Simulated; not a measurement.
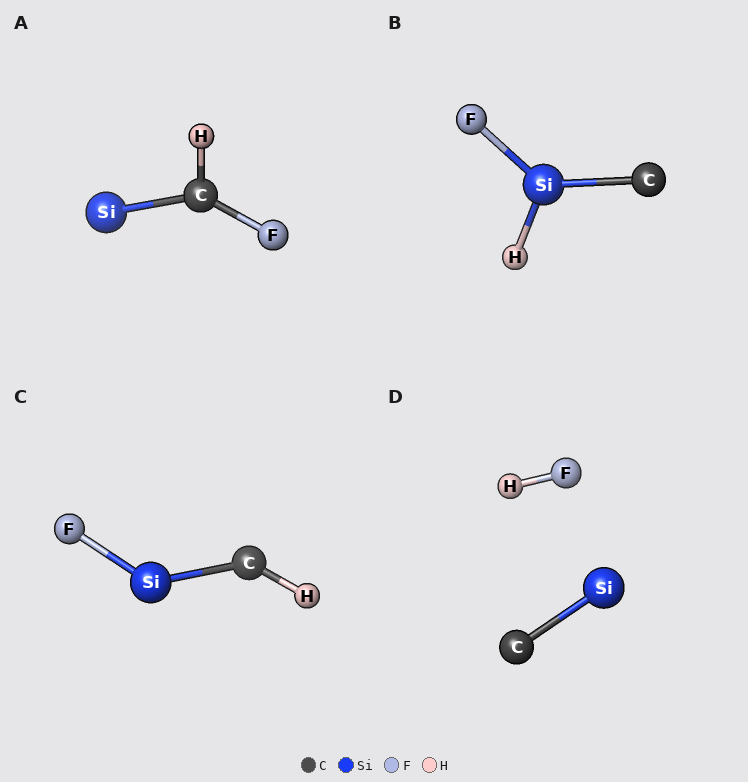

4 stationary structures of one formula. Geometries: PBE0-D4/def2-TZVP. Electronic energies: r2SCAN-D4/def2-TZVPP, without zero-point energy. No frequency run is at hand to confirm each as a minimum.

Which structure is the most stable?

C is lowest (Cs); A lies 37.5 kJ/mol above it (Cs), B lies 199.4 kJ/mol above it (Cs), D lies 438.4 kJ/mol above it (Cs).

Run times: 4 timed runs behind this (r2SCAN-D4/def2-TZVPP; inputs of 4 atoms) took 2.1 to 4 s of wall time each, on 2 threads of Arm Neoverse V1. The hosts were shared with other jobs. The program was a development build.
